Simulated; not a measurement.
# Os (bcc): from the first guess to the electronic structure

Task: find the zero-pressure cell of Os (bcc) and describe its electrons. The run doesn't test whether this is the element's stable form.

This is Os in the bcc structure; at room conditions it is hcp.

Computed with an electronic-structure code (DFT HSE06, scalar-relativistic, plane waves, PAW (the target; the first runs use scalar-relativistic PBE), unless a step's input says otherwise).

### Step 1. The structure to begin with

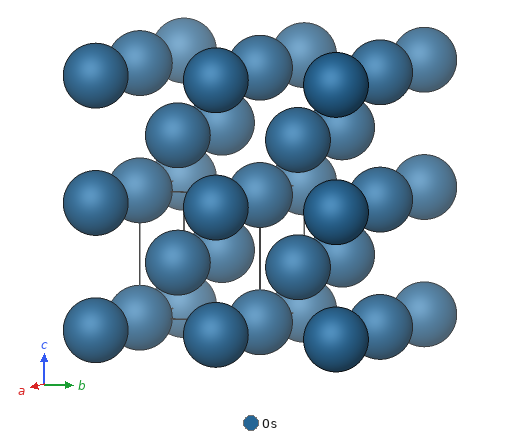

The starting structure, seen slightly off an axis (osmium blue). 2×2×2 cells are drawn. Atoms on the faces are drawn again on the opposite ones. The cell drawn here is the conventional one.

Structure file:

```cif
data_structure
_symmetry_space_group_name_H-M 'Im-3m'
_symmetry_Int_Tables_number 229
_cell_length_a 3.0413
_cell_length_b 3.0413
_cell_length_c 3.0413
_cell_angle_alpha 90.000
_cell_angle_beta 90.000
_cell_angle_gamma 90.000
_cell_volume 28.13
loop_
_atom_site_label
_atom_site_type_symbol
_atom_site_symmetry_multiplicity
_atom_site_Wyckoff_symbol
_atom_site_fract_x
_atom_site_fract_y
_atom_site_fract_z
_atom_site_occupancy
Os1 Os 2 a 0.00000 0.00000 0.00000 1
```

### Step 2. At the starting volume (PBE, 10×10×10 mesh)

Input file input.yaml:

```yaml
crystal:
  lattice:
    - [-1.5206351945, 1.5206351945, 1.5206351945]
    - [1.5206351945, -1.5206351945, 1.5206351945]
    - [1.5206351945, 1.5206351945, -1.5206351945]
  atoms:
    - { symbol: Os, position: [0.0, 0.0, 0.0] }
basis:
  ecutwfc: 420
  ecutrho_ratio: 4
kpoints:
  mp_grid: { grid: [10, 10, 10] }
hamiltonian:
  xc: pbe
scf:
  occupations: { method: gaussian, width: 0.05 }
output:
  forces: true
  stress: true
  eigenvalues: true
```

Log, cut to the lines that bear on the results:

```text
Warning: RAYON_NUM_THREADS=4 ignored (pool sized by the plan → 4); use --threads N
[...]
Pseudopotentials: kind: paw
Pseudopotential: Os, paw, valence charge 16, recommended cutoff 420 eV (normal), Os.paw
Functional definition: PBE
[...]
Crystal: 1 atoms, lattice volume = 14.065 Å³
Basis set: ecut = 420 eV, 249 PW (Γ), exchange–correlation on 36×36×36 points (8 copies of the dense FFT grid, shifted against one another)
Bands: 12, of which v1, the nominal top of the filled ones, is band 8 counted from 1 (7 counted from 0)
Symmetry: 48 space group operations
Space group: Im-3m (ITA 229), of the structure as read, at distance tolerance 2.4e-5 Å
k-points: 47 of 1000
[...]
SCF iter   1: F=—  HF=-11383.620922 eV  |F-HF|=—  |Δ(HF+E_count)|=         —  Δρ=5.95e-3  dr2=2.67e-3  ethr=1.77e-3  ⟨swp⟩=5.1  Hψ=2852  notcnv=0
[...]
SCF iter   6: F=-11383.620414 eV  HF=-11383.620414 eV  |F-HF|=1.82e-12  |Δ(HF+E_count)|=  7.64e-11  Δρ=2.28e-7  dr2=6.08e-12  ethr=5.74e-12  ⟨swp⟩=1.6  Hψ=1632  notcnv=0
[...]
SCF converged after 6 iterations
Free energy (F): -11383.620414 eV
[...]
E sigma→0 (E₀):  -11383.619603 eV
Entropy (-TS):   -0.001621 eV (-1.621 meV/atom)
Fermi energy:    26.152585 eV
[...]
--- Forces (eV/Å), atoms counted from 1 ---
  atom   1  Os     0.00000000    -0.00000000    -0.00000000
[...]
--- Stress (GPa, compression-positive) ---
       19.413092       0.000000      -0.000000
       -0.000000      19.413092       0.000000
        0.000000       0.000000      19.413092
  P = ⅓ Tr σ = 19.4131 GPa (194.131 kbar)
--- Band table (eV; the first three rows and the last of 47) ---
  k-point 0: bands = ["-60.5923", "-19.4984", "-19.4984", "-19.4984", "14.9576", "22.6566", "22.6566", "22.6566", "26.0690", "26.0690", "41.4139", "41.4139"]
[...]
```

Wall time 0.42 s (4 threads of an x86-64 CPU, shared host); peak memory 0.39 GiB.

Read off: volume 14.065 Å³/atom, pressure 19.41 GPa, a metal on this mesh.

### Step 3. Volume 15.753 Å³/atom (PBE, 10×10×10 mesh)

Changes to input.yaml since step 2:

```diff
@@ -2,5 +2,5 @@
   lattice:
-    - [-1.5206351945, 1.5206351945, 1.5206351945]
-    - [1.5206351945, -1.5206351945, 1.5206351945]
-    - [1.5206351945, 1.5206351945, -1.5206351945]
+    - [-1.5791778557, 1.5791778557, 1.5791778557]
+    - [1.5791778557, -1.5791778557, 1.5791778557]
+    - [1.5791778557, 1.5791778557, -1.5791778557]
   atoms:
```

Log, cut to the lines that bear on the results:

```text
Warning: RAYON_NUM_THREADS=4 ignored (pool sized by the plan → 4); use --threads N
[...]
[... 3 set-up lines as earlier in the session ...]
[...]
Crystal: 1 atoms, lattice volume = 15.753 Å³
Basis set: ecut = 420 eV, 321 PW (Γ), exchange–correlation on 40×40×40 points (8 copies of the dense FFT grid, shifted against one another)
Bands: 12, of which v1, the nominal top of the filled ones, is band 8 counted from 1 (7 counted from 0)
[... 1 set-up line as earlier in the session ...]
Space group: Im-3m (ITA 229), of the structure as read, at distance tolerance 2.5e-5 Å
k-points: 47 of 1000
[...]
SCF iter   1: F=—  HF=-11383.597931 eV  |F-HF|=—  |Δ(HF+E_count)|=         —  Δρ=6.41e-3  dr2=3.18e-3  ethr=1.77e-3  ⟨swp⟩=5.1  Hψ=2874  notcnv=0
[...]
SCF iter   6: F=-11383.597541 eV  HF=-11383.597541 eV  |F-HF|=1.82e-12  |Δ(HF+E_count)|=   1.21e-9  Δρ=3.94e-7  dr2=5.19e-12  ethr=2.18e-11  ⟨swp⟩=2.4  Hψ=1792  notcnv=0
[...]
SCF converged after 6 iterations
Free energy (F): -11383.597541 eV
[...]
E sigma→0 (E₀):  -11383.596513 eV
Entropy (-TS):   -0.002055 eV (-2.055 meV/atom)
Fermi energy:    22.773616 eV
[...]
--- Forces (eV/Å), atoms counted from 1 ---
  atom   1  Os     0.00000000    -0.00000000    -0.00000000
[...]
--- Stress (GPa, compression-positive) ---
      -19.480448      -0.000000       0.000000
       -0.000000     -19.480448      -0.000000
       -0.000000       0.000000     -19.480448
  P = ⅓ Tr σ = -19.4804 GPa (-194.804 kbar)
--- Band table (eV; the first three rows and the last of 47) ---
  k-point 0: bands = ["-63.7938", "-22.8246", "-22.8246", "-22.8246", "12.6036", "19.7984", "19.7984", "19.7984", "22.7304", "22.7304", "38.0559", "38.0559"]
[...]
```

Wall time 0.55 s (4 threads of an x86-64 CPU, shared host); peak memory 0.4 GiB.

Result: volume 15.753 Å³/atom, pressure -19.48 GPa, no gap.

### Step 4. Volume 14.777 Å³/atom (PBE, 10×10×10 mesh)

Changes to input.yaml since step 3:

```diff
@@ -2,5 +2,5 @@
   lattice:
-    - [-1.5791778557, 1.5791778557, 1.5791778557]
-    - [1.5791778557, -1.5791778557, 1.5791778557]
-    - [1.5791778557, 1.5791778557, -1.5791778557]
+    - [-1.5458930308, 1.5458930308, 1.5458930308]
+    - [1.5458930308, -1.5458930308, 1.5458930308]
+    - [1.5458930308, 1.5458930308, -1.5458930308]
   atoms:
```

Log, cut to the lines that bear on the results:

```text
Warning: RAYON_NUM_THREADS=4 ignored (pool sized by the plan → 4); use --threads N
[...]
[... 3 set-up lines as earlier in the session ...]
[...]
Crystal: 1 atoms, lattice volume = 14.777 Å³
Basis set: ecut = 420 eV, 321 PW (Γ), exchange–correlation on 36×36×36 points (8 copies of the dense FFT grid, shifted against one another)
Bands: 12, of which v1, the nominal top of the filled ones, is band 8 counted from 1 (7 counted from 0)
[... 2 set-up lines as earlier in the session ...]
k-points: 47 of 1000
[...]
SCF iter   1: F=—  HF=-11383.661544 eV  |F-HF|=—  |Δ(HF+E_count)|=         —  Δρ=5.64e-3  dr2=2.58e-3  ethr=1.77e-3  ⟨swp⟩=5.0  Hψ=2852  notcnv=0
[...]
SCF iter   6: F=-11383.661169 eV  HF=-11383.661169 eV  |F-HF|=3.64e-12  |Δ(HF+E_count)|=  2.00e-11  Δρ=1.57e-7  dr2=2.95e-12  ethr=2.63e-12  ⟨swp⟩=1.6  Hψ=1611  notcnv=0
[...]
SCF converged after 6 iterations
Free energy (F): -11383.661169 eV
[...]
E sigma→0 (E₀):  -11383.660267 eV
Entropy (-TS):   -0.001804 eV (-1.804 meV/atom)
Fermi energy:    24.637018 eV
[...]
--- Forces (eV/Å), atoms counted from 1 ---
  atom   1  Os     0.00000000    -0.00000000    -0.00000000
[...]
--- Stress (GPa, compression-positive) ---
       -0.181784       0.000000      -0.000000
       -0.000000      -0.181784      -0.000000
       -0.000000      -0.000000      -0.181784
  P = ⅓ Tr σ = -0.1818 GPa (-1.818 kbar)
--- Band table (eV; the first three rows and the last of 47) ---
  k-point 0: bands = ["-62.0269", "-20.9936", "-20.9936", "-20.9936", "13.8923", "21.3766", "21.3766", "21.3766", "24.5729", "24.5729", "39.9162", "39.9162"]
[...]
```

Run time: 0.48 s. Hardware: 4 threads of an x86-64 CPU, shared host; peak memory 0.4 GiB.

In short: volume 14.777 Å³/atom, pressure -0.18 GPa, no gap.

### Step 5. First run at HSE06

Changes to input.yaml since step 4:

```diff
@@ -13,3 +13,3 @@
 hamiltonian:
-  xc: pbe
+  xc: hse06
 scf:
```

Log, cut to the lines that bear on the results:

```text
Warning: output.stress: scf.convergence.dr2_threshold = 1e-7 eV (the SCF's general default) is looser than the 1e-10 eV advised for a printed stress (1e-10 eV for each atom of the cell: 1). What an SCF threshold leaves in a stress goes as its square root, and in the free energy as the [...]
Warning: output.stress: scf.exx.energy_threshold = 1e-6 eV is looser than the 1e-8 eV advised for a stress under a hybrid functional (1e-8 eV for each atom of the cell: 1). Every SCF of the exchange loop can meet its threshold on dr2 while the loop round them stops early: no threshold on [...]
Warning: RAYON_NUM_THREADS=4 ignored (pool sized by the plan → 4); use --threads N
[...]
[... 2 set-up lines as earlier in the session ...]
Functional definition: HSE06
[...]
Crystal: 1 atoms, lattice volume = 14.777 Å³
Basis set: ecut = 420 eV, 321 PW (Γ), exchange–correlation on 36×36×36 points (8 copies of the dense FFT grid, shifted against one another)
Bands: 12, of which v1, the nominal top of the filled ones, is band 8 counted from 1 (7 counted from 0)
[... 1 set-up line as earlier in the session ...]
[...]
Frozen-core exchange: fock
[...]
SCF iter   3: F=-11384.845817 eV  HF=-11384.845817 eV  |F-HF|=1.69e-10  |Δ(HF+E_count)|=   3.88e-9  Δρ=4.14e-6  dr2=6.02e-10  ethr=1.71e-10  ⟨swp⟩=2.4  Hψ=1006  notcnv=0  defer=2
[...]
hybrid outer 2: dexx = +4.689e-7 eV, tail = 8.45e-9 eV, Δε = 5.95e-3 eV (about 1.79e-4 eV left of the loop's levels)
hybrid SCF converged: 2 outer / 9 inner (+5 warm-up), last move |dexx| = 4.69e-7 eV, tail = 8.45e-9 eV
Stability not checked: this state was not tested for a lower state beside it, because the functional holds exact exchange (a hybrid, or Hartree-Fock), whose exchange loop this test does not read (fock_operator; see scf.lower_state_search)
Free energy (F): -11384.845817 eV
Frozen-core exchange: fock
[...]
E sigma→0 (E₀):  -11384.845457 eV
Entropy (-TS):   -0.000721 eV (-0.721 meV/atom)
Fermi energy:    24.435214 eV
[...]
--- Forces (eV/Å), atoms counted from 1 ---
  atom   1  Os     0.00000000     0.00000000    -0.00000000
[...]
--- Stress (GPa, compression-positive) ---
      -13.183009       0.000000       0.000000
        0.000000     -13.183009       0.000000
        0.000000       0.000000     -13.183009
  P = ⅓ Tr σ = -13.1830 GPa (-131.830 kbar)
--- Band table (eV; the first three rows and the last of 47) ---
  k-point 0: bands = ["-66.5934", "-24.0688", "-24.0688", "-24.0688", "12.4567", "20.3899", "20.3899", "20.3899", "24.4571", "24.4571", "40.6164", "40.6164"]
[...]
```

Run time: 23 s. Hardware: 4 threads of an x86-64 CPU, shared host; peak memory 1.5 GiB.

Result: volume 14.777 Å³/atom, pressure -13.18 GPa, metallic.

### Step 6. Stepping to 13.479 Å³/atom

Changes to input.yaml since step 5:

```diff
@@ -2,5 +2,5 @@
   lattice:
-    - [-1.5458930308, 1.5458930308, 1.5458930308]
-    - [1.5458930308, -1.5458930308, 1.5458930308]
-    - [1.5458930308, 1.5458930308, -1.5458930308]
+    - [-1.4992096336, 1.4992096336, 1.4992096336]
+    - [1.4992096336, -1.4992096336, 1.4992096336]
+    - [1.4992096336, 1.4992096336, -1.4992096336]
   atoms:
```

Log, cut to the lines that bear on the results:

```text
Warning: output.stress: scf.convergence.dr2_threshold = 1e-7 eV (the SCF's general default) is looser than the 1e-10 eV advised for a printed stress (1e-10 eV for each atom of the cell: 1). What an SCF threshold leaves in a stress goes as its square root, and in the free energy as the [...]
Warning: output.stress: scf.exx.energy_threshold = 1e-6 eV is looser than the 1e-8 eV advised for a stress under a hybrid functional (1e-8 eV for each atom of the cell: 1). Every SCF of the exchange loop can meet its threshold on dr2 while the loop round them stops early: no threshold on [...]
Warning: RAYON_NUM_THREADS=4 ignored (pool sized by the plan → 4); use --threads N
[...]
[... 3 set-up lines as earlier in the session ...]
[...]
Crystal: 1 atoms, lattice volume = 13.479 Å³
Basis set: ecut = 420 eV, 249 PW (Γ), exchange–correlation on 36×36×36 points (8 copies of the dense FFT grid, shifted against one another)
Bands: 12, of which v1, the nominal top of the filled ones, is band 8 counted from 1 (7 counted from 0)
[... 1 set-up line as earlier in the session ...]
[...]
Frozen-core exchange: fock
[...]
SCF iter   3: F=-11384.807291 eV  HF=-11384.807292 eV  |F-HF|=2.20e-9  |Δ(HF+E_count)|=   6.02e-8  Δρ=1.24e-5  dr2=1.04e-8  ethr=1.27e-10  ⟨swp⟩=3.0  Hψ=1023  notcnv=0
[...]
hybrid outer 2: dexx = +4.133e-7 eV, tail = 2.76e-8 eV, Δε = 2.69e-3 eV (about 2.08e-4 eV left of the loop's levels)
hybrid SCF converged: 2 outer / 10 inner (+5 warm-up), last move |dexx| = 4.13e-7 eV, tail = 2.76e-8 eV
Stability not checked: this state was not tested for a lower state beside it, because the functional holds exact exchange (a hybrid, or Hartree-Fock), whose exchange loop this test does not read (fock_operator; see scf.lower_state_search)
Free energy (F): -11384.807292 eV
Frozen-core exchange: fock
[...]
E sigma→0 (E₀):  -11384.806759 eV
Entropy (-TS):   -0.001065 eV (-1.065 meV/atom)
Fermi energy:    27.302638 eV
[...]
--- Forces (eV/Å), atoms counted from 1 ---
  atom   1  Os     0.00000000    -0.00000000    -0.00000000
[...]
--- Stress (GPa, compression-positive) ---
       26.003987       0.000000       0.000000
       -0.000000      26.003987       0.000000
        0.000000      -0.000000      26.003987
  P = ⅓ Tr σ = 26.0040 GPa (260.040 kbar)
--- Band table (eV; the first three rows and the last of 47) ---
  k-point 0: bands = ["-63.8793", "-21.2190", "-21.2190", "-21.2190", "14.4322", "22.7913", "22.7913", "22.7913", "27.2285", "27.2285", "43.4560", "43.4560"]
[...]
```

Run time: 31 s. Hardware: 4 threads of an x86-64 CPU, shared host; peak memory 1.4 GiB.

Result: volume 13.479 Å³/atom, pressure 26.00 GPa, metallic.

### Step 7. Volume 14.264 Å³/atom

Changes to input.yaml since step 6:

```diff
@@ -2,5 +2,5 @@
   lattice:
-    - [-1.4992096336, 1.4992096336, 1.4992096336]
-    - [1.4992096336, -1.4992096336, 1.4992096336]
-    - [1.4992096336, 1.4992096336, -1.4992096336]
+    - [-1.5277759099, 1.5277759099, 1.5277759099]
+    - [1.5277759099, -1.5277759099, 1.5277759099]
+    - [1.5277759099, 1.5277759099, -1.5277759099]
   atoms:
```

Log, cut to the lines that bear on the results:

```text
Warning: output.stress: scf.convergence.dr2_threshold = 1e-7 eV (the SCF's general default) is looser than the 1e-10 eV advised for a printed stress (1e-10 eV for each atom of the cell: 1). What an SCF threshold leaves in a stress goes as its square root, and in the free energy as the [...]
Warning: output.stress: scf.exx.energy_threshold = 1e-6 eV is looser than the 1e-8 eV advised for a stress under a hybrid functional (1e-8 eV for each atom of the cell: 1). Every SCF of the exchange loop can meet its threshold on dr2 while the loop round them stops early: no threshold on [...]
Warning: RAYON_NUM_THREADS=4 ignored (pool sized by the plan → 4); use --threads N
[...]
[... 3 set-up lines as earlier in the session ...]
[...]
Crystal: 1 atoms, lattice volume = 14.264 Å³
Basis set: ecut = 420 eV, 321 PW (Γ), exchange–correlation on 36×36×36 points (8 copies of the dense FFT grid, shifted against one another)
Bands: 12, of which v1, the nominal top of the filled ones, is band 8 counted from 1 (7 counted from 0)
[... 1 set-up line as earlier in the session ...]
[...]
Frozen-core exchange: fock
[...]
SCF iter   3: F=-11384.867699 eV  HF=-11384.867699 eV  |F-HF|=2.02e-9  |Δ(HF+E_count)|=   1.21e-7  Δρ=1.18e-5  dr2=4.85e-9  ethr=1.26e-10  ⟨swp⟩=3.1  Hψ=1095  notcnv=0
[...]
hybrid outer 2: dexx = +1.229e-6 eV, tail = 1.76e-8 eV, Δε = 7.04e-3 eV (about 3.39e-4 eV left of the loop's levels)
hybrid SCF converged: 2 outer / 10 inner (+5 warm-up), last move |dexx| = 1.23e-6 eV, tail = 1.76e-8 eV
Stability not checked: this state was not tested for a lower state beside it, because the functional holds exact exchange (a hybrid, or Hartree-Fock), whose exchange loop this test does not read (fock_operator; see scf.lower_state_search)
Free energy (F): -11384.867699 eV
Frozen-core exchange: fock
[...]
E sigma→0 (E₀):  -11384.867291 eV
Entropy (-TS):   -0.000816 eV (-0.816 meV/atom)
Fermi energy:    25.515310 eV
[...]
--- Forces (eV/Å), atoms counted from 1 ---
  atom   1  Os     0.00000000    -0.00000000     0.00000000
[...]
--- Stress (GPa, compression-positive) ---
       -0.027281       0.000000       0.000000
        0.000000      -0.027281       0.000000
        0.000000      -0.000000      -0.027281
  P = ⅓ Tr σ = -0.0273 GPa (-0.273 kbar)
--- Band table (eV; the first three rows and the last of 47) ---
  k-point 0: bands = ["-65.5737", "-23.0020", "-23.0020", "-23.0020", "13.1893", "21.2900", "21.2900", "21.2900", "25.5125", "25.5125", "41.6865", "41.6865"]
[...]
```

Wall time 18 s (4 threads of an x86-64 CPU, shared host); peak memory 1.5 GiB.

Read off: volume 14.264 Å³/atom, pressure -0.03 GPa, a metal on this mesh.

### Step 8. The way to zero pressure

```csv
step,level,mesh,relaxed,volume (Å³/atom),pressure (GPa)
2,PBE,10×10×10,nothing,14.065,19.41
3,PBE,10×10×10,nothing,15.753,-19.48
4,PBE,10×10×10,nothing,14.777,-0.18
5,HSE06,10×10×10,nothing,14.777,-13.18
6,HSE06,10×10×10,nothing,13.479,26.00
7,HSE06,10×10×10,nothing,14.264,-0.03
```

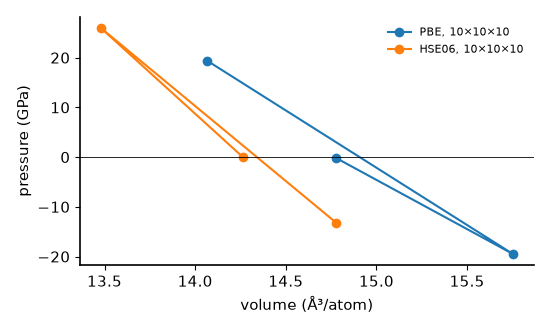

Pressure against volume, run by run.

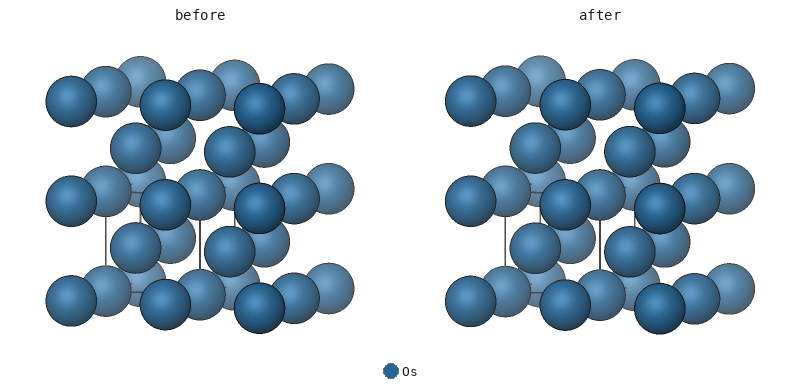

Before and after, drawn at the same scale. Drawn in the start's conventional cell.

The cell before and after:

| cell as typed | before | after | change |
| --- | --- | --- | --- |
| a (Å) | 2.634 | 2.646 | +0.5 % |
| b (Å) | 2.634 | 2.646 | +0.5 % |
| c (Å) | 2.634 | 2.646 | +0.5 % |
| volume (Å³/atom) | 14.065 | 14.264 | +1.4 % |
| shortest distance (Å) | 2.634 | 2.646 | +0.5 % |
| space group | Im-3m | Im-3m | same |

(Part 1 of 2 ends here.)
